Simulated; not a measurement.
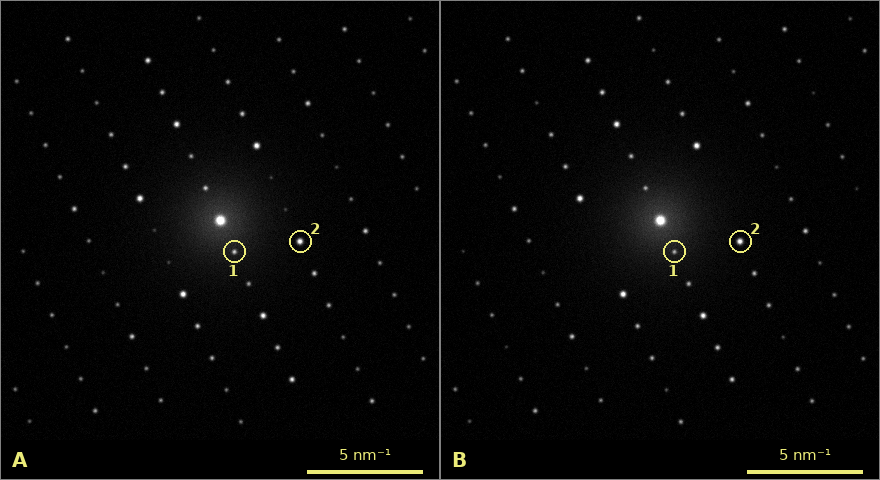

Kinematic electron diffraction patterns (300 kV, B = 0.5 Å², same scale) along [101] of the run's own cell, for the start and the end of one relaxation of Lu6Si2W with the program, DFT, PAW plane waves, pbe. k mesh 5×5×8. The start is a generated model structure, and the relaxation ends in the nearest stationary point of its symmetry, not necessarily the ground state. Spot 1 is 0 -1 0 and spot 2 is 1 -1 -1 in both.

Start structure:

```yaml
crystal:
  lattice:
    - [3.78155, 6.54983, 0.00000]
    - [-3.78155, 6.54983, 0.00000]
    - [0.00000, 0.00000, 4.06320]
  atoms:
    - { symbol: Lu, position: [0.24070, 0.75930, 0.00000] }
    - { symbol: Lu, position: [0.75930, 0.00000, 0.00000] }
    - { symbol: Lu, position: [0.00000, 0.24070, 0.00000] }
    - { symbol: W, position: [0.00000, 0.00000, 0.50000] }
    - { symbol: Lu, position: [0.60410, 0.39590, 0.50000] }
    - { symbol: Lu, position: [0.39590, 0.00000, 0.50000] }
    - { symbol: Lu, position: [0.00000, 0.60410, 0.50000] }
    - { symbol: Si, position: [0.33330, 0.33340, 0.00000] }
    - { symbol: Si, position: [0.66670, 0.66660, 0.00000] }
```

> Which pattern belongs to the start structure, and which to the relaxed one?

A is the start: its cell gives d(1) = 6.550 Å, d(2) = 2.768 Å and an angle of 50.7°. The spot positions hardly differ, so the intensities decide: those computed from the start structure match A, and B is the relaxed structure.

> Name reflections whose intensity changes strongly on relaxation.

0 1 0 goes from 18 to 9.3 % of the strongest spot.

> Summarise the relaxation behind the change.

The cell was held fixed; with the mean shift removed, the atoms moved by up to 0.12 Å relative to the cell (Lu most); the space group stayed P-62m (No. 189); the free energy fell by 56 meV an atom.

The run behind this (9 atoms in its input) needed 4.9 min on 2 threads of Arm Neoverse V1, with a peak memory of 0.81 GiB. The command was `dft run input.yaml --threads 2 --pin off --max-ram 2560MiB --backend cpu --events-out ev --progress --plain --runs-dir out`. The host was shared with other jobs. The program was a development build.
